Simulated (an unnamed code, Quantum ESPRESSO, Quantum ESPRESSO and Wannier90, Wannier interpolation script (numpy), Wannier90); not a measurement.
# free-standing triangular Ni monolayer, spacing 2.976 A: anomalous Hall and Nernst conductivities from Wannier functions

Aim: the intrinsic anomalous Hall and Nernst conductivities of free-standing triangular Ni monolayer, spacing 2.976 A, and how far they are converged.

Calculated with Quantum ESPRESSO and Wannier90; PBE, plane waves, spinors with spin–orbit coupling; Wannier interpolation.

### 1. The structure

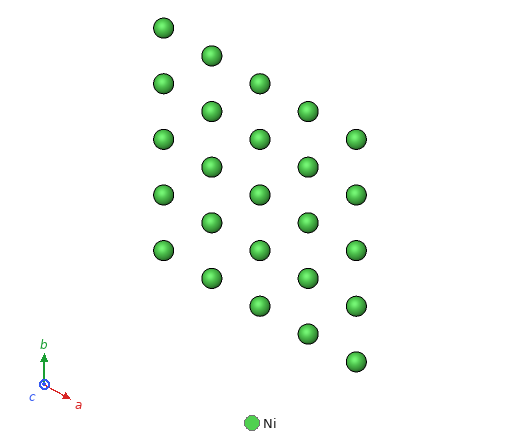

Start, viewed from above; nickel green. 4×4×1 cells are drawn. Some periodic images of atoms are drawn too.

The cell holds 1 atom: 1 Ni. Its edges and angles: a = 2.976 Å, b = 2.976 Å, c = 14.000 Å, α = 90.0°, β = 90.0°, γ = 120.0°. model lattice. Vacuum lies along c.

 

### 2. The state with spin–orbit coupling

Without spin–orbit coupling the anomalous Hall conductivity of a collinear magnet vanishes, so the run uses two-component states. It also sets the energy scale for the windows of the Wannier step. With the coupling on, the direction of the moments lowers the symmetry and decides which components may be finite.

Starting order: parallel moments, majority spin along (0.00, 0.00, 1.00).

The input, scf.in:

```
&control
  calculation = 'scf', prefix = 'w', outdir = './tmp', pseudo_dir = './pseudo'
/
&system
  ibrav = 0, nat = 1, ntyp = 1
  ecutwfc = 83
  occupations = 'smearing', smearing = 'fd', degauss = 0.003675
  nbnd = 29
  noncolin = .true., lspinorb = .true.
  starting_magnetization(1) = 0.083, angle1(1) = 0.0000, angle2(1) = 0.0000
/
&electrons
  conv_thr = 1e-09, mixing_beta = 0.4, mixing_mode = 'plain', electron_maxstep = 100
/
CELL_PARAMETERS angstrom
 2.97600000 0.00000000 0.00000000
 -1.48800000 2.57729200 0.00000000
 0.00000000 0.00000000 14.00000000
ATOMIC_SPECIES
 Ni 1.0 Ni.upf
ATOMIC_POSITIONS crystal
 Ni 0.00000000 0.00000000 0.50000000
K_POINTS automatic
 8 8 1 0 0 0
```

Launch:

```console
$ OMP_NUM_THREADS=1 mpirun -n 2 pw.x -nk 2 -in scf.in > scf.out
```

Output:

```text
[excerpt: banner, timings and solver notes left out]
Program PWSCF v.7.5 starts
     bravais-lattice index     =            0
     lattice parameter (alat)  =       5.6238  a.u.
     unit-cell volume          =     724.6381 (a.u.)^3
     number of atoms/cell      =            1
     number of atomic types    =            1
     number of electrons       =        18.00
     number of Kohn-Sham states=           29
     kinetic-energy cutoff     =      83.0000  Ry
     charge density cutoff     =     332.0000  Ry
     scf convergence threshold =      1.0E-09
     mixing beta               =       0.4000
     number of iterations used =            8  plain     mixing
     Exchange-correlation= PBE
                           (   1   4   3   4   0   0   0)
     Noncollinear calculation with spin-orbit
     celldm(1)=   5.623825  celldm(2)=   0.000000  celldm(3)=   0.000000
     celldm(4)=   0.000000  celldm(5)=   0.000000  celldm(6)=   0.000000
     crystal axes: (cart. coord. in units of alat)
               a(1) = (   1.000000   0.000000   0.000000 )
               a(2) = (  -0.500000   0.866026   0.000000 )
               a(3) = (   0.000000   0.000000   4.704301 )
     reciprocal axes: (cart. coord. in units 2 pi/alat)
               b(1) = (  1.000000  0.577350 -0.000000 )
               b(2) = (  0.000000  1.154700  0.000000 )
               b(3) = (  0.000000 -0.000000  0.212571 )
     PseudoPot. # 1 for Ni read from file:
     ./pseudo/Ni.upf
     Pseudo is Norm-conserving + core correction, Zval = 18.0
     Generated using ONCVPSP code by D. R. Hamann
     atomic species   valence    mass     pseudopotential
     Ni               18.00     1.00000     Ni( 1.00)
     24 Sym. Ops., with inversion, found
   Cartesian axes
     site n.     atom                  positions (alat units)
         1        Ni     tau(   1) = (   0.0000000   0.0000000   2.3521505  )
     number of k points=    10  Fermi-Dirac smearing, width (Ry)=  0.0037
                       cart. coord. in units 2pi/alat
        k(    1) = (   0.0000000   0.0000000   0.0000000), wk =   0.0156250
        k(    2) = (   0.0000000   0.1443375   0.0000000), wk =   0.0937500
        k(    3) = (   0.0000000   0.2886751   0.0000000), wk =   0.0937500
        k(    4) = (   0.0000000   0.4330126   0.0000000), wk =   0.0937500
        k(    5) = (   0.0000000  -0.5773502   0.0000000), wk =   0.0468750
        k(    6) = (   0.1250000   0.2165063   0.0000000), wk =   0.0937500
        k(    7) = (   0.1250000   0.3608439   0.0000000), wk =   0.1875000
        k(    8) = (   0.1250000   0.5051814   0.0000000), wk =   0.1875000
[... cut ...]
          k = 0.1250 0.3608 0.0000 (  9250 PWs)   bands (ev):
  -105.3922-104.3572 -67.0633 -66.6349 -65.1575 -64.5644 -64.1780 -64.0207
    -4.5287  -4.0103  -3.9500  -3.9139  -3.6687  -3.5344  -3.0982  -3.0142
    -2.8986  -2.5402  -2.5153  -2.1021   1.9991   2.1243   4.4468   4.4600
     5.6918   5.7143   5.7185   5.8406   6.1188
          k = 0.1250 0.5052 0.0000 (  9272 PWs)   bands (ev):
  -105.3918-104.3569 -67.0656 -66.6359 -65.1607 -64.5660 -64.1781 -64.0242
    -4.5773  -4.0528  -3.6986  -3.6966  -3.5585  -3.5348  -3.1121  -2.5760
    -2.5324  -2.4415  -0.9082  -0.6441   2.2026   2.4621   4.0001   4.1238
     6.5648   6.5837   7.1724   7.2247   7.7974
          k = 0.2500 0.4330 0.0000 (  9260 PWs)   bands (ev):
  -105.3918-104.3568 -67.0656 -66.6359 -65.1607 -64.5659 -64.1780 -64.0242
    -4.2864  -3.9838  -3.9830  -3.6743  -3.6444  -3.2862  -3.0938  -3.0353
    -2.6671  -2.4568  -1.1424  -0.7493   3.7514   3.8770   4.4234   4.6295
     4.9847   5.1739   6.2267   6.2447   7.4294
          k = 0.2500 0.5774 0.0000 (  9244 PWs)   bands (ev):
  -105.3917-104.3567 -67.0665 -66.6362 -65.1619 -64.5665 -64.1781 -64.0255
    -4.2885  -3.9665  -3.8554  -3.7525  -3.6663  -3.3161  -3.0073  -2.8658
    -2.7625  -2.4392   1.2616   1.4491   1.5791   1.8843   4.3376   4.5306
     5.4527   5.6136   7.2005   7.2466   8.6285
     the Fermi energy is    -2.4591 ev
!    total energy              =    -335.35903979 Ry
     estimated scf accuracy    <          9.7E-10 Ry
     smearing contrib. (-TS)   =      -0.00423248 Ry
     internal energy E=F+TS    =    -335.35480731 Ry
     The total energy is F=E-TS. E is the sum of the following terms:
     one-electron contribution =    -752.68584782 Ry
     hartree contribution      =     374.98531567 Ry
     xc contribution           =     -42.63293002 Ry
     ewald contribution        =      84.97865487 Ry
     total magnetization       =     0.00     0.00     1.05 Bohr mag/cell
     absolute magnetization    =     1.09 Bohr mag/cell
     convergence has been achieved in  18 iterations
     XML data file, charge density, pseudopotentials, collected wavefunctions
     Called by init_run:
     Called by electrons:
     Called by c_bands:
     Called by *egterg:
     Called by h_psi:
                                        0.00s GPU  (     321 calls)
     General routines
     Parallel routines
=------------------------------------------------------------------------------=
   JOB DONE.
=------------------------------------------------------------------------------=
=------------------------------------------------------------------------------=
   JOB DONE.
=------------------------------------------------------------------------------=
```

Run time: 87 s. Hardware: 2 MPI ranks of Arm Neoverse V1, shared host; 2.9 min of CPU time.

Numbers from this step:

```
Fermi energy           : -2.459 eV
magnetization          : 0, 0, 1.05 μB
absolute magnetization : 1.09 μB
```

Spin moment in the sphere by atom:

```
atom  x (μB)  y (μB)  z (μB)  size
 Ni1    0.00    0.00    1.06  1.06
```

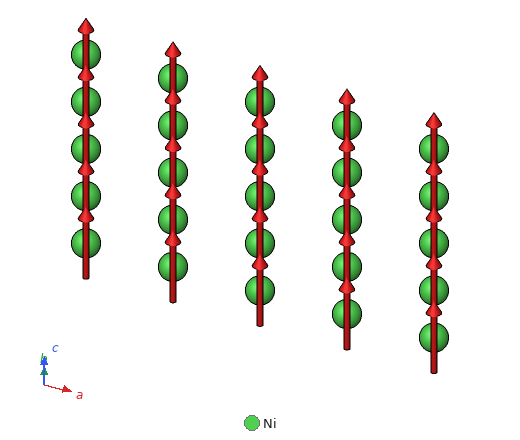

Spin moment in the sphere as arrows, the longest 1.06 μB. 4×4×1 cells are drawn. Some periodic images of atoms are drawn too.

The run ends ferromagnetic, in the typed pattern.

### 3. States along a path

A path that lies mostly off the mesh serves as the test of the interpolation.

The input, bands.in:

```
&control
  calculation = 'bands', prefix = 'w', outdir = './tmp', pseudo_dir = './pseudo', verbosity = 'low'
/
&system
  ibrav = 0, nat = 1, ntyp = 1
  ecutwfc = 83
  occupations = 'smearing', smearing = 'fd', degauss = 0.003675
  nbnd = 29
  noncolin = .true., lspinorb = .true.
  starting_magnetization(1) = 0.083, angle1(1) = 0.0000, angle2(1) = 0.0000
/
&electrons
  conv_thr = 1e-09, mixing_beta = 0.4, mixing_mode = 'plain', electron_maxstep = 100, diago_full_acc = .true.
/
CELL_PARAMETERS angstrom
 2.97600000 0.00000000 0.00000000
 -1.48800000 2.57729200 0.00000000
 0.00000000 0.00000000 14.00000000
ATOMIC_SPECIES
 Ni 1.0 Ni.upf
ATOMIC_POSITIONS crystal
 Ni 0.00000000 0.00000000 0.50000000
K_POINTS crystal_b
4
 0.00000000 0.00000000 0.00000000 10
 0.49999997 0.00000004 0.00000000 10
 0.33333331 0.33333339 0.00000000 10
 0.00000000 0.00000000 0.00000000 10
```

Launch:

```console
$ OMP_NUM_THREADS=1 mpirun -n 2 pw.x -nk 2 -in bands.in > bands.out
```

Output:

```text
[excerpt: banner, timings and solver notes left out]
[banner, memory and clock lines left out]
     bravais-lattice index     =            0
     lattice parameter (alat)  =       5.6238  a.u.
     unit-cell volume          =     724.6381 (a.u.)^3
     number of atoms/cell      =            1
     number of atomic types    =            1
     number of electrons       =        18.00
     number of Kohn-Sham states=           29
     kinetic-energy cutoff     =      83.0000  Ry
     charge density cutoff     =     332.0000  Ry
     Exchange-correlation= PBE
[...]
-2.8202  -2.8165  -2.4583  -2.3536  -0.7048  -0.6399   2.1088   2.1141
     3.2457   3.2755   3.6619   3.6890   6.7413
          k = 0.0000 0.0000 0.0000 (  9263 PWs)   bands (ev):
  -105.3926-104.3577 -67.0557 -66.6312 -65.1472 -64.5590 -64.1771 -64.0100
    -6.2665  -6.1352  -4.0977  -3.9327  -3.9096  -3.4767  -3.3805  -2.9809
    -2.8306  -2.8239  -2.4238  -2.3298  -0.8078  -0.7588   2.0356   2.0404
     3.1667   3.1972   3.5894   3.6172   6.6628
     XML data file, pseudopotentials, collected wavefunctions
                                        0.00s GPU  (    1056 calls)
                                        0.00s GPU  (    1056 calls)
```

Run time: 2 min. Hardware: 2 MPI ranks; 3.9 min of CPU time.

### 4. States on the Wannier mesh

This interface needs every point of a uniform mesh, without symmetry, and many empty states for the outer window.

The input, nscf.in:

```
&control
  calculation = 'nscf', prefix = 'w', outdir = './tmp', pseudo_dir = './pseudo', verbosity = 'low'
/
&system
  ibrav = 0, nat = 1, ntyp = 1
  ecutwfc = 83
  occupations = 'smearing', smearing = 'fd', degauss = 0.003675
  nbnd = 89
  noncolin = .true., lspinorb = .true.
  starting_magnetization(1) = 0.083, angle1(1) = 0.0000, angle2(1) = 0.0000
  nosym = .true., noinv = .true.
/
&electrons
  conv_thr = 1e-09, mixing_beta = 0.4, mixing_mode = 'plain', electron_maxstep = 100, diago_full_acc = .true.
/
CELL_PARAMETERS angstrom
 2.97600000 0.00000000 0.00000000
 -1.48800000 2.57729200 0.00000000
 0.00000000 0.00000000 14.00000000
ATOMIC_SPECIES
 Ni 1.0 Ni.upf
ATOMIC_POSITIONS crystal
 Ni 0.00000000 0.00000000 0.50000000
K_POINTS crystal
25
 0.0000000000 0.0000000000 0.0000000000 0.04000000
 0.0000000000 0.2000000000 0.0000000000 0.04000000
 0.0000000000 0.4000000000 0.0000000000 0.04000000
 ... (the rest of the uniform mesh)
```

Launch:

```console
$ OMP_NUM_THREADS=1 mpirun -n 2 pw.x -nk 2 -in nscf.in > nscf.out
```

Output:

```text
[excerpt: banner, timings and solver notes left out]
[banner, memory and clock lines left out]
     bravais-lattice index     =            0
     lattice parameter (alat)  =       5.6238  a.u.
     unit-cell volume          =     724.6381 (a.u.)^3
     number of atoms/cell      =            1
     number of atomic types    =            1
     number of electrons       =        18.00
     number of Kohn-Sham states=           89
     kinetic-energy cutoff     =      83.0000  Ry
     charge density cutoff     =     332.0000  Ry
[...]
18.5662  18.5876  18.6632  18.6789  18.6842  18.7027  18.7142  18.7254
    19.6614  19.8009  21.2496  21.3531  21.5464  21.5473  22.1948  22.2139
    23.8035  23.8230  23.8588  23.8737  23.8885  23.8935  24.3203  24.3561
    24.5392  24.5690  25.0153  25.0913  27.2697  27.2887  27.3916  27.4104
    28.4991
     the Fermi energy is    -2.4467 ev
     (compare with:    -2.4591 eV, computed in scf)
     XML data file, pseudopotentials, collected wavefunctions
                                        0.00s GPU  (     681 calls)
                                        0.00s GPU  (     681 calls)
```

Wall time 6.5 min (2 MPI ranks).

### 5. The interface to Wannier90

Overlaps between neighbouring points give spreads and the position operator; the spin matrices serve the spin current.

The input, pw2wan.in:

```
&inputpp
  outdir = './tmp', prefix = 'w', seedname = 'w'
  write_mmn = .true., write_amn = .true., write_spn = .true., spn_formatted = .true.
/
```

Launch:

```console
$ OMP_NUM_THREADS=1 mpirun -n 2 pw2wannier90.x -in pw2wan.in > pw2wannier90.out
```

Output:

```text
[excerpt: banner, timings and solver notes left out]
[banner, memory and clock lines left out]
     Reading nscf_save data
     ./tmp/w.save/
     IMPORTANT: XC functional enforced from input :
     Exchange-correlation= PBE
                           (   1   4   3   4   0   0   0)
     Any further DFT definition will be discarded
     Please, verify this is what you really want
     Reading collected, re-writing distributed wavefunctions
      Spin CASE ( non-collinear )
  Wannier mode is: standalone
  -----------------
  *** Reading nnkp
  -----------------
[...]
0.000000    0.000000    2.352151  1  1  1    1.000000
[... cut ...]
  *** Compute  A projections
  Number of local k points =       25
  AMN calculated
  ---------------
  *** Compute  M
  ---------------
  Number of local k points =       25
  MMN calculated
  ------------------
  *** Compute  Spin
  ------------------
  Number of local k points =       25
  SPIN calculated
  *** Orbital terms are not computed
  *** SHC terms are not computed
  ----------------
  *** Write bands
  ----------------
  *** Plot info is not printed
  *** Parity info is not printed
  ------------
  *** Stop pp
  ------------
     Internal routines:
     Internal routines:
```

It took 65 s on 2 MPI ranks; 2.2 min of CPU time.

### 6. Wannier90

The subspace is chosen for smoothness across the zone with the frozen states kept; with no localisation steps the functions are the projections of the trial orbitals on that subspace.

The input, w.win:

```
num_wann = 18
num_bands = 81
exclude_bands = 1-8
dis_win_max = 25.94
dis_froz_max = 0.54
dis_num_iter = 40
dis_conv_tol = 1e-7
dis_mix_ratio = 0.8
num_iter = 0
conv_tol = 1e-6
conv_window = 4
num_print_cycles = 50
guiding_centres = true
spinors = true
spn_formatted = true
write_u_matrices = true
begin projections
f=0.000000,0.000000,0.500000:s;p;d
end projections
begin unit_cell_cart
ang
 2.97600000 0.00000000 0.00000000
 -1.48800000 2.57729200 0.00000000
 0.00000000 0.00000000 14.00000000
end unit_cell_cart
begin atoms_frac
Ni 0.00000000 0.00000000 0.50000000
end atoms_frac
mp_grid = 5 5 1
begin kpoints
 0.0000000000 0.0000000000 0.0000000000
 0.0000000000 0.2000000000 0.0000000000
 0.0000000000 0.4000000000 0.0000000000
 ... (the rest of the uniform mesh)
end kpoints
```

Launch:

```console
$ OMP_NUM_THREADS=1 mpirun -n 2 wannier90.x w > wannier90.out
```

Output:

```text
[excerpt: banners, tables of k-points and intermediate centres left out]
                                    SYSTEM
                                    ------
                              Lattice Vectors (Ang)
                    a_1     2.976000   0.000000   0.000000
                    a_2    -1.488000   2.577292   0.000000
                    a_3     0.000000   0.000000  14.000000
                   Unit Cell Volume:     107.38029  (Ang^3)
                        Reciprocal-Space Vectors (Ang^-1)
                    b_1     2.111285   1.218951  -0.000000
                    b_2     0.000000   2.437902   0.000000
                    b_3     0.000000  -0.000000   0.448799
 *----------------------------------------------------------------------------*
 |   Site       Fractional Coordinate          Cartesian Coordinate (Ang)     |
 +----------------------------------------------------------------------------+
 | ni   1   0.00000   0.00000   0.50000   |    0.00000   0.00000   7.00000    |
 *----------------------------------------------------------------------------*
                                ------------
                                K-POINT GRID
                                ------------
[... cut ...]
 Final State
  WF centre and spread    1  (  0.000000,  0.000000,  7.000000 )     1.94424288
  WF centre and spread    2  (  0.000000,  0.000000,  7.000000 )     1.96232461
  WF centre and spread    3  ( -0.000000, -0.000000,  7.000000 )     2.83500658
  WF centre and spread    4  ( -0.000000, -0.000000,  7.000000 )     2.87957534
  WF centre and spread    5  (  0.000000,  0.000000,  7.000000 )     2.04709440
  WF centre and spread    6  (  0.000000,  0.000000,  7.000000 )     2.07182357
  WF centre and spread    7  ( -0.000000,  0.000000,  7.000000 )     2.04709449
  WF centre and spread    8  ( -0.000000,  0.000000,  7.000000 )     2.07182367
  WF centre and spread    9  (  0.000000,  0.000000,  7.000000 )     0.47977174
  WF centre and spread   10  (  0.000000,  0.000000,  7.000000 )     0.51538151
  WF centre and spread   11  ( -0.000000, -0.000000,  7.000000 )     0.47723633
  WF centre and spread   12  ( -0.000000,  0.000000,  7.000000 )     0.50643052
  WF centre and spread   13  (  0.000000, -0.000000,  7.000000 )     0.47723637
  WF centre and spread   14  (  0.000000, -0.000000,  7.000000 )     0.50643059
  WF centre and spread   15  (  0.000000,  0.000000,  7.000000 )     0.49626164
  WF centre and spread   16  (  0.000000,  0.000000,  7.000000 )     0.51378954
  WF centre and spread   17  ( -0.000000,  0.000000,  7.000000 )     0.49626163
  WF centre and spread   18  ( -0.000000, -0.000000,  7.000000 )     0.51378954
  Sum of centres and spreads ( -0.000000,  0.000000,126.000000 )    22.84157493
         Spreads (Ang^2)       Omega I      =    13.775461284
        ================       Omega D      =     0.000012719
                               Omega OD     =     9.066100927
    Final Spread (Ang^2)       Omega Total  =    22.841574929
 Writing checkpoint file w.chk... done
 *---------------------------------------------------------------------------*
 |                               PLOTTING                                    |
 *---------------------------------------------------------------------------*
 *===========================================================================*
 *===========================================================================*
 All done: wannier90 exiting
```

Wannier90's subspace iteration was stopped at its cap, which is common practice; the check of the interpolation is the first test of the model.

Read from the output:

| Item | Value |
| --- | --- |
| gauge-invariant spread | 13.78 Å² |
| diagonal spread | 1.27e-5 Å² |
| off-diagonal spread | 9.066 Å² |
| total spread | 22.84 Å² |

(Continued in part 2 of 3.)

[Logs and program files are shortened in this print: banners, set-up blocks, solver, clock and traceback lines can be left out without a mark of their own.]

[Logs are printed without paths, hosts, clocks, repeated set-up lines and the standing remarks that a program may print on its own settings, such as how far it seeks lower states.]

[Hosts, paths, dates, database ids (printed as entryN), source tags and the programs' standing remarks are cut or masked in the printed files.]

[Where a cell is said to come from a database of computed structures, the database is the Materials Project.]

[Lattice constants of own cells that a recipe calls measured were typed without a cited source.]
